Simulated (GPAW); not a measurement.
# How bonding lowers the inner potential of Hf

Hf (space group P6₃/mmc, No. 194); a = 3.208 Å and c = 5.072 Å. An unrelaxed 10.1 Å thick slab with its faces normal to [001] was run with PBE in GPAW. The curves are averages over planes parallel to the faces: above, the electron density less that of free spherical atoms; below, what this does to the electrostatic potential. Grey lines mark the atomic planes; the vacuum lies on both sides.

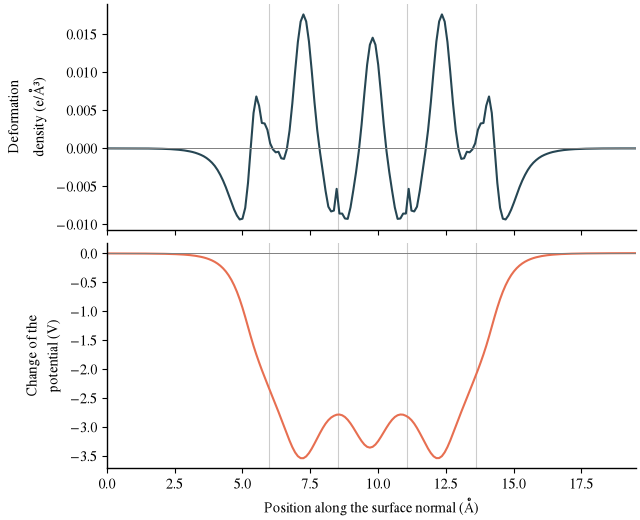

Averaged over the slab the potential changes by −2.68 V. Superposed free atoms alone have a mean inner potential of 27.29 V, so the slab comes to 24.61 V. Free atoms have wide outer clouds; in the solid these are drawn in, which lowers the mean potential.

Values given without a source come from calculations.

Run times and hardware (GPAW, PBE, Hf, cutoff 450 eV), all on 8 MPI ranks of Arm Neoverse V2, shared host:

| run | atoms | k-mesh | wall time |
| --- | --- | --- | --- |
| SCF and density | 2 | 8×8×5 | 4.6 s |
| slab of the crystal | – | 5×3×1 | 18 s |
